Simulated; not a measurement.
# One shape, several levels: RbLi (SMILES [Li][Rb])

Aim: a comparison of 6 runs (B2PLYP/STO-3G, HSE06/STO-3G, UPBE/STO-3G, CCSDT/STO-3G, CCSDTQ/STO-3G, FCI/STO-3G) of RbLi. 

Program for the calculation: unnamed code.

## (1) The molecule

The species is RbLi (2 atoms), meant as a singlet with charge 0. SMILES: `[Li][Rb]`. The Rb2–Li1 distance was set to 7.106 Å, away from the relaxed value.

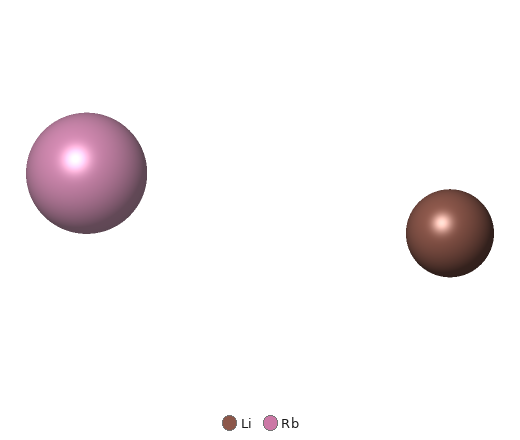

Viewed from a chosen angle; lithium brown, rubidium pink.

## (2) A single-point energy at B2PLYP/STO-3G (run 1)

Input file job.yaml:

```yaml
crystal:
  periodic: [false, false, false]
  atoms:
    - symbol: Li
      position_ang: [-0.000000, 0.000000, -3.754470]
    - symbol: Rb
      position_ang: [0.000000, -0.000000, 3.351730]
basis:
  gaussian: {orbitals: STO-3G}
magnetization: {spin_polarized: false, initial_magnetization: 0}
hamiltonian: {xc: {name: B2PLYP}}
correlation: {frozen_orbitals: {Li: 0, Rb: 14}}
accuracy: high
```

Started as:

```console
dft run job.yaml --threads 1 --pin off --max-ram 3480MiB --events-out events.jsonl --progress --plain --runs-dir runs
```

What it wrote:

```text
Warning: RAYON_NUM_THREADS=1 ignored (pool sized by the plan → 1); use --threads N
Functional definition: B2PLYP
  name "B2PLYP"
  parameter a = 0.53
  parameter c = 0.27
  exchange = (1 - a)*b88_x + a*exact_x
  correlation = (1 - c)*lyp_c + c*(mp2_os + mp2_ss)
341 factors; integrals over basis functions are off by at most 4.5e-9 eV
mean field evaluation 1: about -79349.5277 eV, gradient 7.5e0 eV
mean field evaluation 2: about -79349.5360 eV, gradient 7.5e0 eV
mean field evaluation 4: about -79349.6606 eV, gradient 4.6e0 eV
mean field evaluation 8: about -79349.9793 eV, gradient 1.5e0 eV
mean field evaluation 16: about -79350.0013 eV, gradient 3.6e-3 eV
mean field -79350.00134812 eV, -2916.0587641808 hartree, gradient 7.9e-8 eV, S^2 0.000000; 0 other end points of the search recorded, 0 dependent functions left out; unrestricted orbitals would lower it
14 core orbitals not correlated: weight in the atoms' cores, before any rotation towards them, 1.000 or more for the frozen orbitals, at most 0.000 for the correlated occupied ones
reference -79350.00137092 eV, -2916.0587650185 hartree; 6, 6 occupied and 7, 7 virtual orbitals, 341 factors
second order -1.86498222 eV of doubles, -0.00000000 eV of singles
Total energy: -79350.50491612 eV, -2916.0772699633 hartree
```

Wall time 3.6 s (1 thread of Arm Neoverse V1, shared host); peak memory 0.12 GiB.

## (3) The energy at HSE06/STO-3G (run 2)

Input file run.yaml:

```yaml
crystal:
  periodic: [false, false, false]
  atoms:
    - {symbol: Li, position_ang: [-0.000000, 0.000000, -3.754470]}
    - {symbol: Rb, position_ang: [0.000000, -0.000000, 3.351730]}
basis:
  gaussian:
    orbitals: STO-3G
hamiltonian:
  xc: hse06
accuracy: high
```

Started as:

```console
dft run run.yaml --threads 1 --pin off --max-ram 3480MiB --events-out events.jsonl --progress --plain --runs-dir runs
```

What it wrote:

```text
Warning: RAYON_NUM_THREADS=1 ignored (pool sized by the plan → 1); use --threads N
Functional definition: HSE06
  name "HSE06"
  parameter a = 0.25
  parameter omega = 0.11/bohr
  exchange = pbe_x - a*pbe_x_sr(omega) + a*exact_x_sr(omega)
  correlation = pbe_c
341 factors; integrals over basis functions are off by at most 4.5e-9 eV
74 factors; integrals over basis functions are off by at most 1.5e-9 eV
mean field evaluation 1: about -79351.9514 eV, gradient 8.1e0 eV
mean field evaluation 2: about -79340.5757 eV, gradient 1.8e1 eV
mean field evaluation 4: about -79341.0602 eV, gradient 1.4e1 eV
mean field evaluation 8: about -79352.1095 eV, gradient 4.9e0 eV
mean field evaluation 16: about -79352.8165 eV, gradient 4.1e-9 eV
mean field -79352.81645370 eV, -2916.1622174027 hartree, gradient 3.1e-8 eV, S^2 0.000000; 0 other end points of the search recorded, 0 dependent functions left out
reference -79352.81645668 eV, -2916.1622175123 hartree; 20, 20 occupied and 7, 7 virtual orbitals, 341 factors
Total energy: -79352.81645668 eV, -2916.1622175123 hartree
```

Wall time 3.3 s (1 thread of Arm Neoverse V1, shared host); peak memory 0.12 GiB.

Runs 3 to 5 aren't shown in full; the table further down has their settings and results.

## (4) The energy at FCI/STO-3G (run 6)

run.yaml, as its differences from that of step 3:

```diff
@@ -8,4 +8,5 @@
     orbitals: STO-3G
-hamiltonian:
-  xc: hse06
+correlation:
+  method: fci
+  frozen_orbitals: {Li: 0, Rb: 14}
 accuracy: high
```

Started as:

```console
dft run run.yaml --threads 1 --pin off --max-ram 3480MiB --events-out events.jsonl --progress --plain --runs-dir runs
```

What it wrote:

```text
Warning: RAYON_NUM_THREADS=1 ignored (pool sized by the plan → 1); use --threads N
Functional definition: HF
  name "HF"
  exchange = exact_x
  correlation = 0
341 factors; integrals over basis functions are off by at most 4.5e-9 eV
mean field evaluation 1: about -79319.2426 eV, gradient 7.5e0 eV
mean field evaluation 2: about -79319.2580 eV, gradient 7.5e0 eV
mean field evaluation 4: about -79319.4554 eV, gradient 2.0e-1 eV
mean field evaluation 8: about -79319.4584 eV, gradient 1.1e-5 eV
mean field evaluation 16: about -79319.3792 eV, gradient 9.5e-1 eV
mean field -79319.45835183 eV, -2914.9363297698 hartree, gradient 2.3e-8 eV, S^2 0.000000; 2 other end points of the search recorded, 0 dependent functions left out; unrestricted orbitals would lower it
14 core orbitals not correlated: weight in the atoms' cores, before any rotation towards them, 1.000 or more for the frozen orbitals, at most 0.000 for the correlated occupied ones
reference -79319.45835183 eV, -2914.9363297698 hartree; 6, 6 occupied and 7, 7 virtual orbitals, 341 factors
state -79321.06277683 eV, -2914.9952913010 hartree
Total energy: -79321.06277683 eV, -2914.9952913010 hartree
```

It took 5.1 s on 1 thread of Arm Neoverse V1, shared host; peak memory 0.13 GiB.

## (5) Overview of the runs

```
run          level  frozen core orbitals   energy (Eh)  wall time
  1  B2PLYP/STO-3G                    14  -2916.077270      3.6 s
  2   HSE06/STO-3G                     –  -2916.162218      3.3 s
  3    UPBE/STO-3G                     –  -2915.936788      9.3 s
  4   CCSDT/STO-3G                    14  -2914.995310     0.66 s
  5  CCSDTQ/STO-3G                    14  -2914.995292      7.2 s
  6     FCI/STO-3G                    14  -2914.995291      5.1 s
```

## (6) What came out

| quantity | value |
| --- | --- |
| run 6: total energy | -2914.99529 Eh |
| run 6: correlation energy (14 core orbitals frozen) | -59.0 mEh |

In words: Against full CI in this basis: CCSDT -0.0 mEh; CCSDTQ -0.0 mEh. Totals of different functionals can't be ranked against each other. In runs 1, 4, 5 the log says that unrestricted orbitals would lower the reference, so the values rest on an unstable closed-shell determinant (other closed-shell runs at this shape may share the fault). In runs 1, 2, 3, 4, 5, 6 the basis is minimal, so the values are rough. In runs 1, 2, 3, 4, 5, 6 relativity is left out where basis or elements ask for it. Spin contamination of the reference: run 3 ⟨S²⟩ = 0.47. All runs together took 29 s, the longest 9.3 s.
